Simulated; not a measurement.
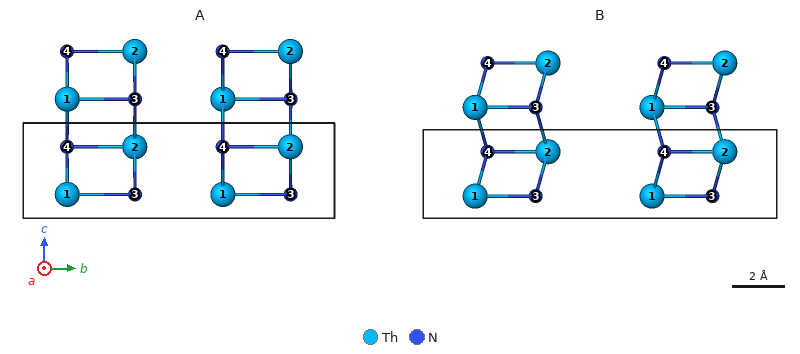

Two geometries of solid ThN (built on the CrB type) (coarse preliminary run), drawn at one scale. One is the start of a relaxation, the other its converged end. A ball-and-stick model of the conventional cell (2 times the calculation's cell), repeated 1 × 1 × 2 with one cell outlined, seen along the a axis. Lengths and directions refer to the drawn axes.

Computed with DFT PBE, scalar-relativistic, plane waves, PAW. Settings: plane-wave cutoff 420 eV; k-point mesh 6 × 6 × 6; occupations gaussian; smearing width 0.05 eV; no spin polarisation; cell relaxed at fixed volume; force threshold 0.04 eV/Å; at most 40 steps.

**Which geometry has the lower energy?**

Structure B is the relaxed one. Case: volume 20.692 Å^3/atom. The largest moves relative to the cell, 0.57 Å, are those of N3 and N4. N4 goes along +b. Largest moves by element: N 0.57 Å, Th 0.08 Å. The drawn cell changes at constant volume: a 3.658 → 3.460 Å (−5.4 %), b 12.156 → 13.810 Å (+13.6 %), c 3.722 → 3.465 Å (−6.9 %). Among the contacts that change: Th1–N3 2.645 → 2.359 Å, Th1–Th1 3.722 → 3.465 Å, Th1–Th1 (another image) 3.658 → 3.460 Å, Th1–N4 2.610 → 2.495 Å. Bond angles that change, for instance: N4–Th1–N4 179.6° → 157.7°, Th1–N4–Th1 179.6° → 157.7°, N3–Th1–N4 90.2° → 78.9°. The space group stays Cmcm (No. 63). Over 9 accepted moves (12 points after the start) the energy falls by 225 meV per atom. Largest force component: 0.64 eV/Å at the start, 0.0024 eV/Å at the end. Pressure: −11.81 GPa at the start and 1.12 GPa at the end. The line search rejected the trial step at point 6 of the run. The SCF was repeated twice at an unchanged geometry on a basis and grid sized afresh for the cell, which shifted the energy by 7.1 meV per atom at most.

The PBE fixed-volume relaxation behind this (4 atoms in its input) needed 52 s on 2 threads of Arm Neoverse V1. Command: `dft run input.yaml --threads 2 --pin off --max-ram 3072MiB --backend cpu --events-out ev --progress --plain --runs-dir out`. The host was shared, and the program was a development build.
